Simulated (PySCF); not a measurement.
C$_{3}$H$_{10}$OSi$_{3}$: excited-state calculation

The run: excited-state calculation of C$_{3}$H$_{10}$OSi$_{3}$. Method and program: TDA KT2/def2-SVPD, vertical, IEF-PCM chloroform (non-equilibrium linear response), core orbitals frozen in the response (PySCF 2.14.0).

The geometry comes from this level: GFN2-xTB. It belongs to a series of runs on one base structure; here: solvent chloroform; KT2/def2-SVPD; 6 states, TDA; aux def2-qzvpp-jkfit.

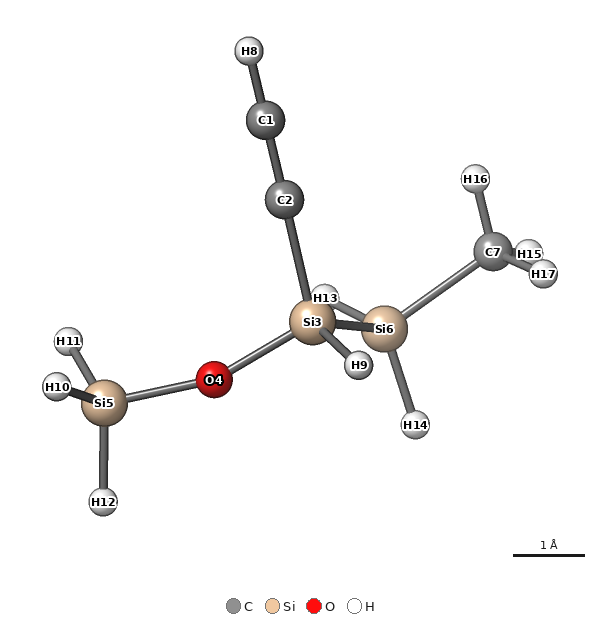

The structure as given in the input (ball-and-stick view, seen at a tilt; atoms are numbered from 1 in the order of the input). Bond lengths as drawn: C–C 1.20 Å, C–H 1.05 to 1.09 Å, C–Si 1.86 to 1.90 Å, H–Si 1.46 to 1.48 Å, O–Si 1.61 to 1.63 Å and Si–Si 2.31 Å.

## Input
```
{"job": {"kind": "uv", "xc": "KT2", "basis": "def2-SVPD", "solvent": "chloroform", "nstates": 6, "ntriplets": 5, "tda": true, "scf": {"aux": "def2-qzvpp-jkfit"}}, "charge": 0, "multiplicity": 1}
C      0.300104     3.005959    -0.369687
C      0.068001     1.971865     0.199294
Si    -0.287281     0.348478     1.036723
O     -1.818661    -0.080259     0.673384
Si    -3.224991    -0.215005    -0.105444
Si     1.081602    -1.364041     0.310976
C      2.899671    -0.853146     0.522251
H      0.498202     3.917340    -0.858464
H     -0.359387     0.657497     2.473744
H     -4.027776     0.961656     0.219846
H     -2.942796    -0.290947    -1.538334
H     -3.806062    -1.453420     0.407352
H      0.887800    -1.738391    -1.102275
H      0.889864    -2.614804     1.070495
H      3.569810    -1.639929     0.190959
H      3.130138     0.039169    -0.052692
H      3.134765    -0.639990     1.561424
```

The first line tells a small driver script what to run in PySCF; the rest is the geometry in Å.

Machine: 1 CPU thread, shared host.

Command:
```bash
OMP_NUM_THREADS=1 python <driver script> task.json out
```

## Output
```
final grid: 134336 points
cycle   1  E = -1074.1926224688  dE =  5.294e-01  |g| = 9.905e-01  |ddm| = 8.933e+00
cycle   2  E = -1073.3314348979  dE =  8.612e-01  |g| = 2.182e+00  |ddm| = 3.958e+00
cycle   3  E = -1074.3823604771  dE = -1.051e+00  |g| = 3.079e-01  |ddm| = 2.842e+00
cycle   4  E = -1074.4037471872  dE = -2.139e-02  |g| = 1.314e-01  |ddm| = 7.634e-01
cycle   5  E = -1074.4073820364  dE = -3.635e-03  |g| = 6.932e-02  |ddm| = 2.528e-01
cycle   6  E = -1074.4085957668  dE = -1.214e-03  |g| = 2.009e-02  |ddm| = 9.555e-02
cycle   7  E = -1074.4087094607  dE = -1.137e-04  |g| = 4.340e-03  |ddm| = 3.521e-02
cycle   8  E = -1074.4087145770  dE = -5.116e-06  |g| = 1.006e-03  |ddm| = 9.505e-03
cycle   9  E = -1074.4087148772  dE = -3.002e-07  |g| = 2.597e-04  |ddm| = 2.354e-03
cycle  10  E = -1074.4087148989  dE = -2.172e-08  |g| = 5.321e-05  |ddm| = 6.912e-04
cycle  11  E = -1074.4087148998  dE = -8.749e-10  |g| = 2.287e-05  |ddm| = 1.930e-04
converged SCF energy = -1074.4087148998

Static polarisability (au): isotropic 152.769, principal 130.203 156.955 171.150

Singlet excitations
state   eV       nm        f      main configurations
  1   4.8731    254.4   0.01359   H->L 0.98
  2   5.4904    225.8   0.00251   H-1->L 0.68, H->L+1 0.21
  3   5.5474    223.5   0.00879   H-2->L 0.91
  4   5.7094    217.2   0.04180   H-3->L 0.54, H->L+1 0.37
  5   5.9123    209.7   0.09779   H-3->L 0.36, H->L+1 0.24, H-2->L+1 0.19
  6   6.0994    203.3   0.00834   H-1->L+1 0.95

Triplet excitations (Tamm-Dancoff, eV): 4.5323 4.7125 5.0962 5.2709 5.5362
```

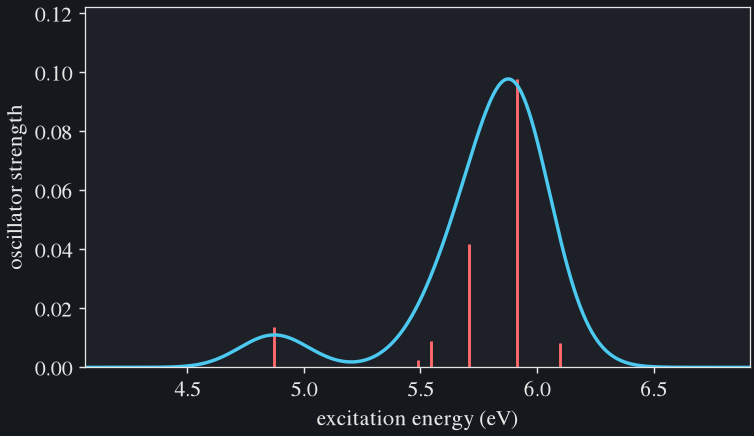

Computed excitations as sticks (degenerate states added up, dark ones marked on the axis), with a Gaussian envelope of 0.35 eV full width at half maximum, scaled to the tallest. Of the 6 states the lowest lies at 4.87 eV (f = 0.014); the strongest line is at 5.91 eV, or 210 nm (f = 0.098).

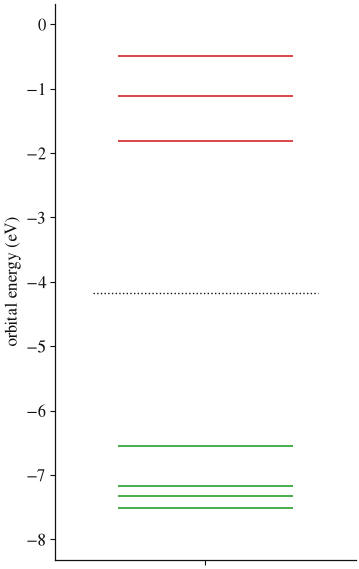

Orbital energies near the frontier; the dotted line parts filled from empty levels, and levels within 0.02 eV of each other stand side by side. Highest filled −6.55 eV, lowest empty −1.81 eV, 4.74 eV apart.

## Summary

```tsv
quantity	value
outcome	converged
total energy	−1074.408715 hartree
HOMO	−6.55 eV
LUMO	−1.81 eV
dipole moment	1.20 D
mean polarisability	152.77 a.u.
lowest singlet excitation	4.87 eV
wall time	48 s
peak memory	0.86 GiB
```

## Notes

Settings chosen away from the usual ones: solvent chloroform; KT2/def2-SVPD; 6 states, TDA; aux def2-qzvpp-jkfit.

Hardware: one thread of Arm Neoverse N1. The machine was shared with other jobs.
